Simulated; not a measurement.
# As2O: a trial structure relaxed, part 2 of 3

Aim: relax As2O from this start, Th2Ag type (I4/mcm, No. 140), and see where it ends.

DFT PBE, scalar-relativistic, plane waves, PAW. Earlier steps stand in the parts before.

## (3) Rough relaxation on the coarse mesh (candidate A)

input.yaml reads:

```yaml
crystal:
  lattice:
    - [-3.2190952602, 3.2190952602, 2.4782495983]
    - [3.2190952602, -3.2190952602, 2.4782495983]
    - [3.2190952602, 3.2190952602, -2.4782495983]
  atoms:
    - { symbol: As, position: [0.1585, 0.6585, 0.817] }
    - { symbol: As, position: [0.6585, 0.8415, 0.5] }
    - { symbol: As, position: [0.8415, 0.3415, 0.183] }
    - { symbol: As, position: [0.3415, 0.1585, 0.5] }
    - { symbol: O, position: [0.75, 0.75, 0.0] }
    - { symbol: O, position: [0.25, 0.25, 0.0] }
basis:
  ecutwfc: 420
kpoints:
  mp_grid: { grid: [4, 4, 4] }
hamiltonian:
  xc: pbe
scf:
  occupations: { method: gaussian, width: 0.1 }
  lower_state_search: "off"
output:
  forces: true
  stress: true
  eigenvalues: true
relax:
  adjacent_minimum: "off"
  f_tol: 0.04
  max_steps: 70
  cell: { stress_tol: 0.4 }
```

Command:

```console
$ dft run input.yaml --threads 1 --pin off --max-ram 2560MiB --backend cpu --events-out ev --progress --plain --runs-dir out
```

The log of the run:

```text
Warning: RAYON_NUM_THREADS=1 ignored (pool sized by the plan → 1); use --threads N
Engine: dft, aarch64-unknown-linux-gnu
Pseudopotentials: kind: paw
Pseudopotential: As, paw, valence charge 15, recommended cutoff 420 eV (normal), As.paw
Pseudopotential: O, paw, valence charge 6, recommended cutoff 420 eV (normal), O.paw
Functional definition: PBE
  parameter kappa = 0.804
  parameter beta = 0.06672455060314922
  exchange = pbe_x(kappa = kappa, mu = beta*pi^2/3)
  correlation = pbe_c(beta = beta)
Crystal: 6 atoms, lattice volume = 102.724 Å³
Basis set: ecut = 420 eV, 2017 PW (Γ), exchange–correlation on 72×72×72 points (8 copies of the dense FFT grid, shifted against one another)
Bands: 44, of which v1, the nominal top of the filled ones, is band 36 counted from 1 (35 counted from 0)
Symmetry: 16 space group operations
Space group: I4/mcm (ITA 140), of the structure as read, at distance tolerance 4.7e-5 Å
k-points: 13 of 64
Non-local potential: As, projectors of the file, l = 0: 2, l = 1: 2, l = 2: 3, l = 3: 1
Non-local potential: O, projectors of the file, l = 0: 2, l = 1: 2, l = 2: 1
PAW form: soft (Blöchl's): semilocal exchange-correlation on the pseudo side does not see the compensation charge
PAW one-centre angular grid: As, 590 points (default); XC on 64 Gauss nodes
PAW one-centre angular grid: O, 110 points (default); XC on 64 Gauss nodes
Initial density: superposition of atomic densities (neutral atoms: chi_scale 0, normalization atom), corrected by the library's trained network
Initial wavefunctions: pseudopotential atomic-orbital guess
Functional: x = pbe(κ = 0.804, μ = 0.2195149727645171), c = pbe(β = 0.06672455060314922)
SCF iter   1: F=—  HF=-20550.357565 eV  |F-HF|=—  |Δ(HF+E_count)|=         —  Δρ=8.70e-3  dr2=4.28e-2  ethr=1.77e-3  ⟨swp⟩=6.3  Hψ=1991  notcnv=0
preconditioner: auto → Resta (q_TF=auto, 2.571 Å⁻¹)  ε∞=7.2  [insulator: Δε(μ)=0.100 eV  Ē_g=8.294 eV  σ=0.100 eV  W_gap=0.51  n_scr=34 (ndim 8)  ℏωp=20.7 eV  f_vac=0.000  D(μ)=7.73/eV (n_scr^D=70)  ε∞_Penn≈7.2]
SCF iter   2: F=—  HF=-20550.349820 eV  |F-HF|=—  |Δ(HF+E_count)|=   7.74e-3  Δρ=3.33e-3  dr2=7.95e-3  ethr=5.95e-5  ⟨swp⟩=1.0  Hψ=676  notcnv=0
preconditioner: auto → Kerker (q_TF=auto, 2.571 Å⁻¹)  [metal: Δε(μ)=0.096 eV  Ē_g=8.301 eV  σ=0.100 eV  W_gap=0.48  n_scr=34 (ndim 8)  ℏωp=20.7 eV  f_vac=0.000  D(μ)=8.07/eV (n_scr^D=94)]
SCF iter   3: F=—  HF=-20550.348697 eV  |F-HF|=—  |Δ(HF+E_count)|=   1.12e-3  Δρ=8.36e-4  dr2=3.84e-4  ethr=1.10e-5  ⟨swp⟩=2.4  Hψ=940  notcnv=0
SCF iter   4: F=—  HF=-20550.348599 eV  |F-HF|=—  |Δ(HF+E_count)|=   9.83e-5  Δρ=3.62e-4  dr2=1.20e-4  ethr=5.33e-7  ⟨swp⟩=2.0  Hψ=807  notcnv=0
SCF iter   5: F=—  HF=-20550.348595 eV  |F-HF|=—  |Δ(HF+E_count)|=   3.79e-6  Δρ=1.41e-4  dr2=3.24e-5  ethr=1.66e-7  ⟨swp⟩=2.0  Hψ=740  notcnv=0
SCF iter   6: F=—  HF=-20550.348593 eV  |F-HF|=—  |Δ(HF+E_count)|=   2.56e-6  Δρ=2.50e-5  dr2=9.70e-7  ethr=4.50e-8  ⟨swp⟩=2.5  Hψ=1016  notcnv=0
SCF iter   7: F=-20550.348592 eV  HF=-20550.348592 eV  |F-HF|=3.50e-8  |Δ(HF+E_count)|=   5.32e-8  Δρ=6.49e-6  dr2=6.30e-8  ethr=1.39e-10  ⟨swp⟩=6.2  Hψ=2379  notcnv=0
SCF 1 converged in 7 iterations: F = -20550.348592 eV  dr2 = 6.30e-8
relax step   1: F+E_penalty+E_count = -20550.34859245 eV  Δ(F+E_penalty+E_count) = +0.000e0 eV  max|allowed force component| = 1.158e-2 eV/Å  Δτ_max = 0.0000 Å  P = -10.538 GPa  Ω = 102.724 Å³  (7 SCF iters, dr2 threshold 1.00e-7 eV, accepted)
Crystal: 6 atoms, lattice volume = 91.199 Å³
Basis set: ecut = 420 eV, 1793 PW (Γ), exchange–correlation on 72×72×72 points (8 copies of the dense FFT grid, shifted against one another)
Initial density: handed on by an earlier stage of this run
Initial wavefunctions: those handed on with the density
iter 1 solved again at ethr=1.30e-4 eV; its pass at ethr=3.10e-3 eV (dr2=9.39e-2 eV) is discarded
SCF iter   1: F=—  HF=-20551.024424 eV  |F-HF|=—  |Δ(HF+E_count)|=         —  Δρ=1.51e-2  dr2=9.29e-2  ethr=1.30e-4  ⟨swp⟩=1.0  Hψ=2557  notcnv=0
preconditioner: auto → Kerker (q_TF=auto, 2.623 Å⁻¹)  [metal: Δε(μ)=0.011 eV  Ē_g=8.968 eV  σ=0.100 eV  W_gap=0.06  n_scr=18 (ndim 8)  ℏωp=22.0 eV  f_vac=0.000  D(μ)=5.27/eV (n_scr^D=46)]
SCF iter   2: F=—  HF=-20551.012364 eV  |F-HF|=—  |Δ(HF+E_count)|=   1.21e-2  Δρ=4.34e-3  dr2=1.33e-2  ethr=1.29e-4  ⟨swp⟩=1.0  Hψ=572  notcnv=0
SCF iter   3: F=—  HF=-20551.009533 eV  |F-HF|=—  |Δ(HF+E_count)|=   2.83e-3  Δρ=1.29e-3  dr2=3.33e-3  ethr=1.85e-5  ⟨swp⟩=1.7  Hψ=583  notcnv=0
SCF iter   4: F=—  HF=-20551.008737 eV  |F-HF|=—  |Δ(HF+E_count)|=   7.96e-4  Δρ=4.28e-4  dr2=1.04e-4  ethr=4.63e-6  ⟨swp⟩=2.0  Hψ=778  notcnv=0
SCF iter   5: F=—  HF=-20551.008723 eV  |F-HF|=—  |Δ(HF+E_count)|=   1.43e-5  Δρ=1.37e-4  dr2=1.08e-5  ethr=1.44e-7  ⟨swp⟩=2.0  Hψ=954  notcnv=0
SCF iter   6: F=—  HF=-20551.008723 eV  |F-HF|=—  |Δ(HF+E_count)|=   2.05e-7  Δρ=4.11e-5  dr2=1.07e-6  ethr=1.51e-8  ⟨swp⟩=2.0  Hψ=1011  notcnv=0
SCF iter   7: F=-20551.008723 eV  HF=-20551.008723 eV  |F-HF|=9.75e-8  |Δ(HF+E_count)|=   8.65e-8  Δρ=1.32e-5  dr2=1.38e-7  ethr=8.33e-10  ⟨swp⟩=5.0  Hψ=2122  notcnv=0
SCF 2 converged in 7 iterations: F = -20551.008723 eV  dr2 = 1.38e-7
relax step   2: F+E_penalty+E_count = -20551.00872293 eV  Δ(F+E_penalty+E_count) = -6.601e-1 eV  max|allowed force component| = 1.449e-1 eV/Å  Δτ_max = 0.0004 Å  P = -2.886 GPa  Ω = 91.199 Å³  energy of the carried Pulay correction = +2.015e-2 eV  (7 SCF iters, dr2 threshold 6.00e-7 eV, accepted)
Crystal: 6 atoms, lattice volume = 84.674 Å³
Basis set: ecut = 420 eV, 1617 PW (Γ), exchange–correlation on 72×72×72 points (8 copies of the dense FFT grid, shifted against one another)
iter 1 solved again at ethr=6.82e-5 eV; its pass at ethr=3.10e-3 eV (dr2=4.91e-2 eV) is discarded
SCF iter   1: F=—  HF=-20551.588839 eV  |F-HF|=—  |Δ(HF+E_count)|=         —  Δρ=1.14e-2  dr2=5.00e-2  ethr=6.82e-5  ⟨swp⟩=2.2  Hψ=2940  notcnv=0
preconditioner: auto → Resta (q_TF=auto, 2.656 Å⁻¹)  ε∞=6.7  [insulator: Δε(μ)=0.119 eV  Ē_g=9.537 eV  σ=0.100 eV  W_gap=0.55  n_scr=18 (ndim 8)  ℏωp=22.8 eV  f_vac=0.000  D(μ)=1.98/eV (n_scr^D=12)  ε∞_Penn≈6.7]
SCF iter   2: F=—  HF=-20551.579686 eV  |F-HF|=—  |Δ(HF+E_count)|=   9.15e-3  Δρ=5.84e-3  dr2=1.46e-2  ethr=6.82e-5  ⟨swp⟩=1.0  Hψ=572  notcnv=0
SCF iter   3: F=—  HF=-20551.576668 eV  |F-HF|=—  |Δ(HF+E_count)|=   3.02e-3  Δρ=5.82e-4  dr2=1.45e-4  ethr=2.03e-5  ⟨swp⟩=2.0  Hψ=771  notcnv=0
SCF iter   4: F=—  HF=-20551.576672 eV  |F-HF|=—  |Δ(HF+E_count)|=   4.45e-6  Δρ=2.05e-4  dr2=2.40e-5  ethr=2.01e-7  ⟨swp⟩=2.0  Hψ=1036  notcnv=0
SCF iter   5: F=—  HF=-20551.576670 eV  |F-HF|=—  |Δ(HF+E_count)|=   2.30e-6  Δρ=6.01e-5  dr2=2.12e-6  ethr=3.33e-8  ⟨swp⟩=2.0  Hψ=1026  notcnv=0
SCF iter   6: F=-20551.576670 eV  HF=-20551.576670 eV  |F-HF|=2.58e-7  |Δ(HF+E_count)|=   7.38e-8  Δρ=2.19e-5  dr2=2.72e-7  ethr=8.33e-10  ⟨swp⟩=5.0  Hψ=2374  notcnv=0
SCF 3 converged in 6 iterations: F = -20551.576670 eV  dr2 = 2.72e-7
relax step   3: F+E_penalty+E_count = -20551.57666954 eV  Δ(F+E_penalty+E_count) = -5.679e-1 eV  max|allowed force component| = 2.131e-1 eV/Å  Δτ_max = 0.0355 Å  P = +3.984 GPa  Ω = 84.674 Å³  energy of the carried Pulay correction = +3.275e-2 eV  (6 SCF iters, dr2 threshold 6.00e-7 eV, accepted)
[... 11 lines left out ...]
relax step   4: F+E_penalty+E_count = -20551.83904069 eV  Δ(F+E_penalty+E_count) = -2.624e-1 eV  max|allowed force component| = 5.631e-2 eV/Å  Δτ_max = 0.0421 Å  P = +4.420 GPa  Ω = 84.407 Å³  energy of the carried Pulay correction = +3.340e-2 eV  (6 SCF iters, dr2 threshold 6.00e-7 eV, accepted)
[... 11 lines left out ...]
relax step   5: F+E_penalty+E_count = -20551.90033157 eV  Δ(F+E_penalty+E_count) = -6.129e-2 eV  max|allowed force component| = 6.071e-3 eV/Å  Δτ_max = 0.0205 Å  P = -1.249 GPa  Ω = 88.815 Å³  energy of the carried Pulay correction = +2.490e-2 eV  (6 SCF iters, dr2 threshold 6.00e-7 eV, accepted)
[... 12 lines left out ...]
relax step   6: F+E_penalty+E_count = -20551.90911154 eV  Δ(F+E_penalty+E_count) = -8.780e-3 eV  max|allowed force component| = 1.586e-2 eV/Å  Δτ_max = 0.0041 Å  P = +0.158 GPa  Ω = 87.863 Å³  energy of the carried Pulay correction = +2.674e-2 eV  (6 SCF iters, dr2 threshold 6.00e-7 eV, accepted)
[... 10 lines left out ...]
relax step   7: F+E_penalty+E_count = -20551.92279556 eV  Δ(F+E_penalty+E_count) = -1.368e-2 eV  max|allowed force component| = 1.663e-2 eV/Å  Δτ_max = 0.0000 Å  P = +0.294 GPa  Ω = 87.863 Å³  stress off target by 7.70e-1 GPa  SCF on the basis re-selected at this cell (its energy is not comparable with the rows above)  (6 SCF iters)
[... 14 lines left out ...]
relax step   8: F+E_penalty+E_count = -20551.92371418 eV  Δ(F+E_penalty+E_count) = -9.186e-4 eV  max|allowed force component| = 2.048e-2 eV/Å  Δτ_max = 0.0007 Å  P = +0.157 GPa  Ω = 88.071 Å³  energy of the carried Pulay correction = -4.077e-4 eV  (6 SCF iters, dr2 threshold 6.00e-7 eV, accepted)
iter 1 solved again at ethr=4.33e-8 eV; its pass at ethr=3.10e-3 eV (dr2=3.12e-5 eV) is discarded
SCF iter   1: F=—  HF=-20551.924248 eV  |F-HF|=—  |Δ(HF+E_count)|=         —  Δρ=2.58e-5  dr2=8.12e-8  ethr=4.33e-8  ⟨swp⟩=3.0  Hψ=3393  notcnv=0
preconditioner: auto → Resta (q_TF=auto, 2.638 Å⁻¹)  ε∞=6.5  [insulator: Δε(μ)=0.107 eV  Ē_g=9.509 eV  σ=0.100 eV  W_gap=0.52  n_scr=18 (ndim 8)  ℏωp=22.4 eV  f_vac=0.000  D(μ)=3.20/eV (n_scr^D=18)  ε∞_Penn≈6.5]
SCF iter   2: F=—  HF=-20551.924239 eV  |F-HF|=—  |Δ(HF+E_count)|=   8.48e-6  Δρ=1.28e-5  dr2=1.62e-8  ethr=1.13e-10  ⟨swp⟩=2.0  Hψ=780  notcnv=0
iter 3 did not close the SCF: its close was put off for the readings that it lacked (scf_convergence_deferred on its scf_iter line)
SCF iter   3: F=-20551.924240 eV  HF=-20551.924240 eV  |F-HF|=9.86e-10  |Δ(HF+E_count)|=   7.68e-8  Δρ=1.63e-6  dr2=5.59e-10  ethr=2.25e-11  ⟨swp⟩=2.0  Hψ=784  notcnv=0
iter 4 did not close the SCF: its close was put off for the readings that it lacked (scf_convergence_deferred on its scf_iter line)
SCF iter   4: F=-20551.924240 eV  HF=-20551.924240 eV  |F-HF|=6.55e-11  |Δ(HF+E_count)|=   1.28e-9  Δρ=1.79e-7  dr2=1.80e-11  ethr=1.00e-12  ⟨swp⟩=2.0  Hψ=1021  notcnv=0
iter 5 did not close the SCF: its close was put off for the readings that it lacked (scf_convergence_deferred on its scf_iter line)
SCF iter   5: F=-20551.924240 eV  HF=-20551.924240 eV  |F-HF|=3.64e-12  |Δ(HF+E_count)|=  3.27e-11  Δρ=6.62e-8  dr2=2.40e-12  ethr=1.00e-12  ⟨swp⟩=1.0  Hψ=572  notcnv=0
iter 6 did not close the SCF: its close was put off for the readings that it lacked (scf_convergence_deferred on its scf_iter line)
SCF iter   6: F=-20551.924240 eV  HF=-20551.924240 eV  |F-HF|=0.00e0  |Δ(HF+E_count)|=  3.64e-12  Δρ=9.04e-9  dr2=6.60e-14  ethr=1.00e-12  ⟨swp⟩=1.0  Hψ=572  notcnv=0
SCF iter   7: F=-20551.924240 eV  HF=-20551.924240 eV  |F-HF|=0.00e0  |Δ(HF+E_count)|=    0.00e0  Δρ=2.00e-9  dr2=2.98e-15  ethr=1.00e-12  ⟨swp⟩=1.0  Hψ=1196  notcnv=0
SCF 9 converged in 7 iterations: F = -20551.924240 eV  dr2 = 2.98e-15
relax step   9: F+E_penalty+E_count = -20551.92423955 eV  Δ(F+E_penalty+E_count) = -5.254e-4 eV  max|allowed force component| = 2.051e-2 eV/Å  Δτ_max = 0.0000 Å  P = +0.166 GPa  Ω = 88.071 Å³  stress off target by 3.81e-1 GPa  SCF on the basis re-selected at this cell (its energy is not comparable with the rows above)  (7 SCF iters)
basis re-selected at this cell: Δ(F+E_penalty+E_count) = -5.254e-4 eV, ΔP = +0.009 GPa vs the last step (what re-selecting the basis moved, of the pressure what is left beyond the Pulay correction that the steps carried, after the strain that the cell walked since its last selection, with what the two solves' SCF thresholds leave and, on support functions, any second-order correction that the steps lacked; it is no measure of the basis error at this ecutwfc). This SCF's stress stands 3.81e-1 GPa from its target on what of the cell is left free (relax.cell.stress_tol is 4.00e-1 GPa) and its largest allowed force component is 2.05e-2 eV/Å (relax.f_tol is 4.00e-2 eV/Å): within both
SCF converged after 7 iterations
Free energy (F): -20551.924240 eV
Harris-Foulkes:  -20551.924240 eV  (|F-HF|=0.00e0)
Internal energy: -20551.908248 eV  (E = F + TS)
E sigma→0 (E₀):  -20551.916244 eV
Entropy (-TS):   -0.015992 eV (-2.665 meV/atom)
Fermi energy:    12.389432 eV
--- Per-component energies (eV) ---
  E_band       = -814.328820
  E_kinetic    = 749.294332
  E_local      = -6151.049844  (includes V_loc(G=0)·N_el)
  E_nonlocal   = -2587.951759
  E_hartree    = 3404.529545
  E_xc         = -462.716731
  E_vxc        = -502.637408  (∫ρ·V_xc dr)
  E_paw        = -7648.398220  (= ΣΔE_a)
  E_vpaw       = 868.952234  (= ΣTr[D̂ρ^β])
  E_aug_tail   = 0.004534  (compensation charges beyond the density's cutoff)
  E_ewald      = -7855.620105
  E_smearing   = -0.015992  (= −TS)
  E_closure    = 0.000000  (closes the sum)
  Σ components = -20551.924240   (vs F -20551.924240, Δ=0.00e0)
--- Forces (eV/Å), atoms counted from 1 ---
  atom   1  As    -0.02051461    -0.02051461     0.00000000
  atom   2  As     0.02051461    -0.02051461     0.00000000
  atom   3  As     0.02051461     0.02051461     0.00000000
  atom   4  As    -0.02051461     0.02051461    -0.00000000
  atom   5  O     -0.00000000     0.00000000    -0.00000000
  atom   6  O     -0.00000000     0.00000000     0.00000000
  max |Σ_I F_I| component: 2.08e-17 eV/Å
--- Stress (GPa, compression-positive) ---
        0.058577      -0.000000      -0.000000
       -0.000000       0.058577       0.000000
       -0.000000       0.000000       0.381115
  P = ⅓ Tr σ = 0.1661 GPa (1.661 kbar)
--- Band table (eV; the first three rows and the last of 13) ---
  k-point 0: bands = ["-24.4820", "-24.4738", "-24.4702", "-24.4645", "-24.4645", "-24.4544", "-24.4544", "-24.4511", "-24.4293", "-24.4278", "-24.4278", "-24.4001", "-24.3991", "-24.3881", "-24.3870", "-24.3739", "-24.3739", "-24.3696", "-24.3506", "-24.3506", "-6.9201", "-5.4257", "-0.5490", "2.5948", "3.1230", "3.1230", "5.4314", "6.1823", "6.1823", "6.4292", "6.4292", "7.1365", "9.9228", "10.0870", "11.2767", "12.1423", "12.1423", "13.4396", "13.4396", "15.2038", "15.2634", "16.2907", "18.1833", "18.1833"]
  k-point 1: bands = ["-24.4813", "-24.4745", "-24.4678", "-24.4656", "-24.4639", "-24.4564", "-24.4546", "-24.4513", "-24.4342", "-24.4295", "-24.4192", "-24.4055", "-24.3954", "-24.3879", "-24.3876", "-24.3767", "-24.3740", "-24.3660", "-24.3516", "-24.3499", "-6.7407", "-5.4719", "-0.8327", "1.8803", "2.4483", "2.5643", "5.9090", "5.9647", "7.1795", "7.2255", "7.6340", "9.1391", "9.3431", "10.0160", "11.1102", "11.1603", "11.9786", "13.6467", "14.4571", "14.5447", "15.5037", "15.7667", "16.0570", "17.6231"]
  k-point 2: bands = ["-24.4780", "-24.4776", "-24.4674", "-24.4651", "-24.4621", "-24.4618", "-24.4548", "-24.4512", "-24.4283", "-24.4276", "-24.4157", "-24.4146", "-24.3938", "-24.3908", "-24.3891", "-24.3770", "-24.3740", "-24.3640", "-24.3503", "-24.3492", "-6.5361", "-5.5170", "-1.2481", "1.5974", "1.9884", "2.1849", "5.6216", "6.6044", "7.7561", "7.8945", "8.7550", "9.8424", "10.1135", "11.0842", "11.2993", "11.6414", "11.9188", "11.9471", "12.7515", "14.5342", "14.8718", "14.9833", "15.6955", "16.8979"]
  k-point 12: bands = ["-24.4741", "-24.4741", "-24.4692", "-24.4658", "-24.4619", "-24.4619", "-24.4539", "-24.4522", "-24.4295", "-24.4283", "-24.4283", "-24.4021", "-24.3972", "-24.3884", "-24.3871", "-24.3871", "-24.3639", "-24.3639", "-24.3514", "-24.3514", "-6.2698", "-5.6224", "-0.0821", "0.4021", "0.4021", "1.3582", "7.1550", "8.2916", "8.5165", "8.5165", "8.6603", "9.6623", "9.6623", "10.2919", "10.6095", "11.5337", "11.5337", "11.6130", "14.2672", "15.4476", "15.4476", "16.3284", "16.8459", "16.8459"]
--- Relaxed structure (7 steps of the walk, 7 accepted, 2 SCFs on fresh bases) ---
  F+E_penalty+E_count = -20551.92423955 eV   max|allowed force component| = 2.051e-2 eV/Å   (the final SCF, on the basis selected at the relaxed cell)
  cell:  # Å, volume = 88.0710 Å³
    - [-2.8303433572571315, 2.8303433572571315, 2.7484925273595793]
    - [2.8303433572571315, -2.8303433572571315, 2.7484925273595793]
    - [2.8303433572571315, 2.8303433572571315, -2.7484925273595793]
  atoms:
    - { symbol: As, position: [0.1696841772748802, 0.6696841772748802, 0.8393683545497603] }
    - { symbol: As, position: [0.66968417727488, 0.8303158227251197, 0.5] }
    - { symbol: As, position: [0.83031582272512, 0.33031582272511995, 0.1606316454502397] }
    - { symbol: As, position: [0.33031582272511995, 0.16968417727488022, 0.5] }
    - { symbol: O, position: [0.7500000000000001, 0.7500000000000001, 2.6663601120987976e-19] }
    - { symbol: O, position: [0.25000000000000006, 0.25000000000000006, 2.6663601120988005e-19] }
```

Wall time 34 s (1 thread of Arm Neoverse V2, shared host); peak memory 0.37 GiB.

Step by step:

```
step  energy from step 1 (eV/cell)  largest force component (eV/Å)  pressure (GPa)  volume (Å³)
   1                        0.0000                          0.0116          -10.54       102.72
   2                       -0.6601                          0.1449           -2.89        91.20
   3                       -1.2281                          0.2131            3.98        84.67
   4                       -1.4904                          0.0563            4.42        84.41
   5                       -1.5517                          0.0061           -1.25        88.81
   6                       -1.5605                          0.0159            0.16        87.86
   7                       -1.5742                          0.0166            0.29        87.86
   8                       -1.5751                          0.0205            0.16        88.07
   9                       -1.5756                          0.0205            0.17        88.07
```

Step 1 is the start. Steps 7, 9 each repeat the geometry before them on a plane-wave basis chosen anew, so the energy can jump there without any move.

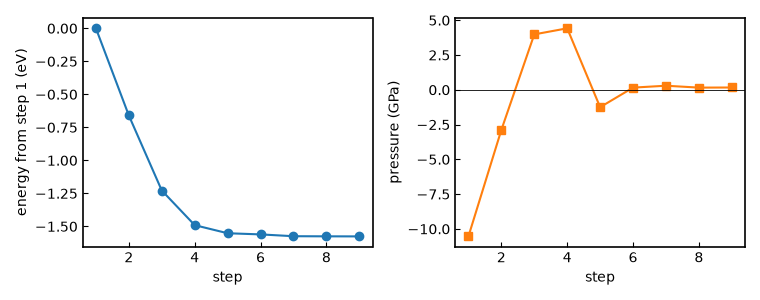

Energy and pressure along the relaxation.

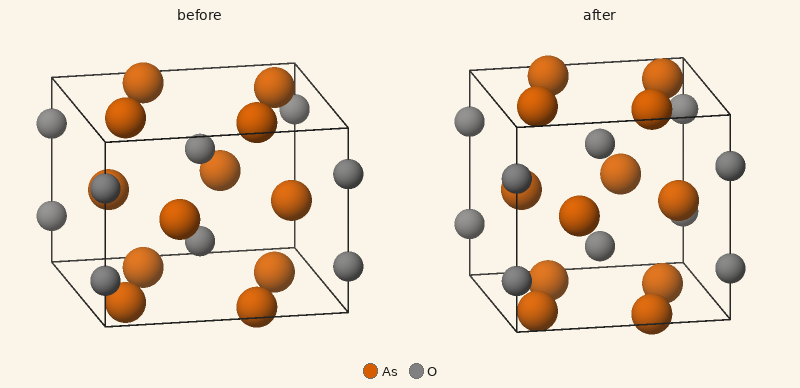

Before and after, at one scale.

Lengths and angles in the start's conventional setting:

|  | before | after | change |
| --- | --- | --- | --- |
| a (Å) | 6.438 | 5.661 | -12.1 % |
| b (Å) | 6.438 | 5.661 | -12.1 % |
| c (Å) | 4.956 | 5.497 | +10.9 % |
| volume (Å³/atom) | 17.12 | 14.68 | -14.3 % |
| shortest distance (Å) | 2.478 | 2.511 | +1.3 % |
| space group (0.01 Å) | I4/mcm | I4/mcm | same |

Forces and stress were held to the start's 16 operations: a distortion of lower symmetry was not tested.

(Part 2 of 3 ends here.)
